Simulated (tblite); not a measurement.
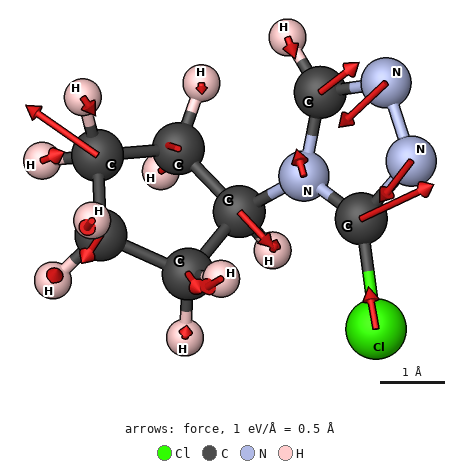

Starting geometry of C$_{7}$H$_{10}$ClN$_{3}$ with the computed forces as red arrows. The picture is a ball-and-stick view, seen at a tilt.

Computed with tblite 0.8.0, GFN2-xTB geometry optimisation, gas phase. 

Question: What follows when this structure is relaxed?

Answer: It isn't relaxed: the largest force vector, on a C atom, is 3.21 eV/Å. The final displacements have little in common with the starting forces (cosine between the two patterns 0.11). After 144 geometry steps the energy has fallen by 0.916 eV. The Cl atom moves most after the best rigid fit: 1.81 Å. Largest moves by element: Cl 1.81 Å, H 1.35 Å, C 0.81 Å, N 0.77 Å. Some distances before and after: C–N 1.370 → 1.300 Å, C–Cl 1.757 → 1.690 Å, C–C 1.489 → 1.544 Å, C–H 1.136 → 1.090 Å. Among the angles between lasting bonds that change: Cl–C–N 129.7° → 122.6°, C–C–C 108.8° → 103.2°, C–C–H 116.9° → 111.4°. Among other motions, torsion angles change about C–N by about 55°, C–C by about 40°, C–C by about 40°. The run took 1.4 s on 1 thread of Arm Neoverse V1 (shared host).
